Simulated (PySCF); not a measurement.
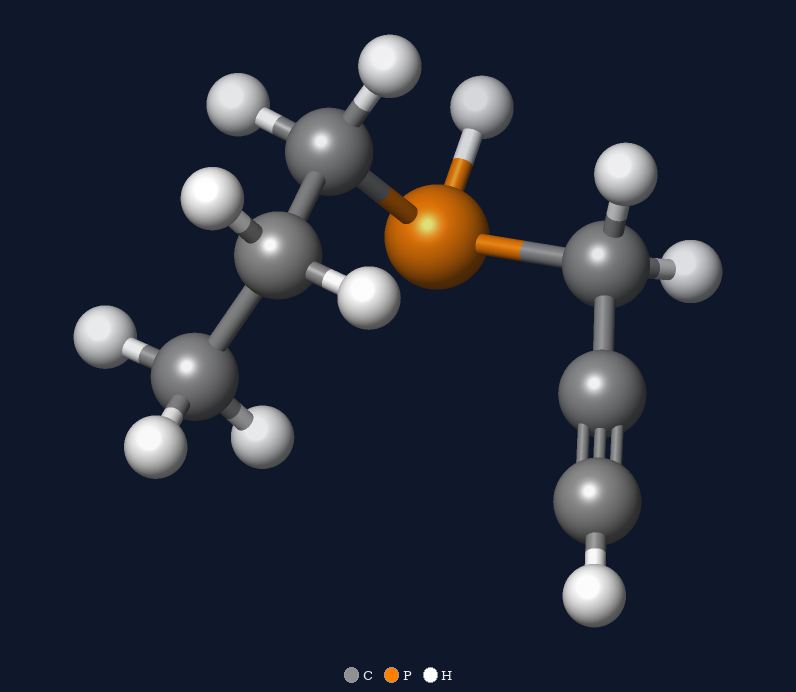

Geometry: an end point of a reaction path computed with GFN2-xTB. Level of theory: PBE0/pcSseg-1, gas phase (PySCF 2.14.0).

Question: What is the HOMO–LUMO gap?

Answer: 7.53 eV.

Question: What is the dipole moment?

Answer: 1.37 D.

Question: Estimate the HOMO energy (Kohn–Sham orbital).

Answer: −6.96 eV.

Timing: the PBE0/pcSseg-1 NMR shielding run behind this (18 atoms in its input) needed 22 s (wall time) on one thread of Arm Neoverse V1, with a peak memory of 0.85 GiB. The host was shared with other jobs.
